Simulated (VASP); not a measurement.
# Au(100), layer by layer

A slab of 7 layers with Au(100) faces, relaxed. A PBE calculation by VASP (a plane-wave cutoff of 320 eV and 10 × 10 × 1 k-points). The curves give the density of states an atom of a layer. Energies come in steps of 0.2 eV.

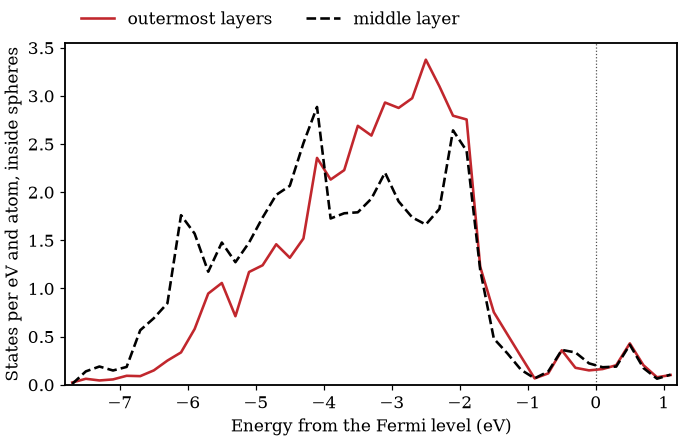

The filled d band is narrower in the outermost layers, with a standard deviation of 1.1 eV against 1.4 eV in the middle. Atoms with fewer neighbours have narrower bands, which is what this shows. The centre of the filled d band lies 0.6 eV higher in the outermost layers. Real Au(100) surfaces reconstruct, so theirs may differ. Spin–orbit coupling is left out.

The run (VASP, SCF, PBE, Au, 7 atoms, k-mesh 10×10×1, cutoff 320 eV) took 34 s on 4 MPI ranks of Intel Xeon Platinum 8488C (Sapphire Rapids), shared host.
